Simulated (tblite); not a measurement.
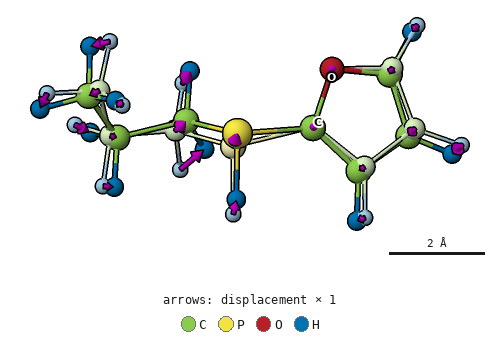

A relaxation of C$_{7}$H$_{11}$OP. The starting structure is drawn faded, the final one solid; purple arrows show the displacements, at their true length. The two geometries are superimposed by the best rigid fit.

The picture is a ball-and-stick view, seen face on.

All numbers below come from GFN2-xTB geometry optimisation, gas phase (tblite). 

Question: Atoms of which element are displaced furthest, and by how much?

Answer: Hydrogen: up to 0.70 Å, against 0.51 Å for phosphorus.

Question: What did the optimiser do to the structure, and how much energy did it gain?

Answer: The energy falls by 81.1 kJ/mol in 122 geometry steps. The largest move after the best rigid fit is that of an H atom, 0.70 Å. Largest moves by element: H 0.70 Å, P 0.51 Å, C 0.42 Å, O 0.12 Å. Among the contacts that change: H–P 1.465 → 1.401 Å, C–H 1.126 → 1.087 Å, C–P 1.846 → 1.808 Å, C–O 1.324 → 1.351 Å. Among the angles between lasting bonds that change: C–P–C 110.4° → 97.5°, C–P–H 105.8° → 93.5°, C–P–H 108.0° → 95.6°. Cost: 1.4 s on 1 thread of Arm Neoverse N1, with other jobs on the host.
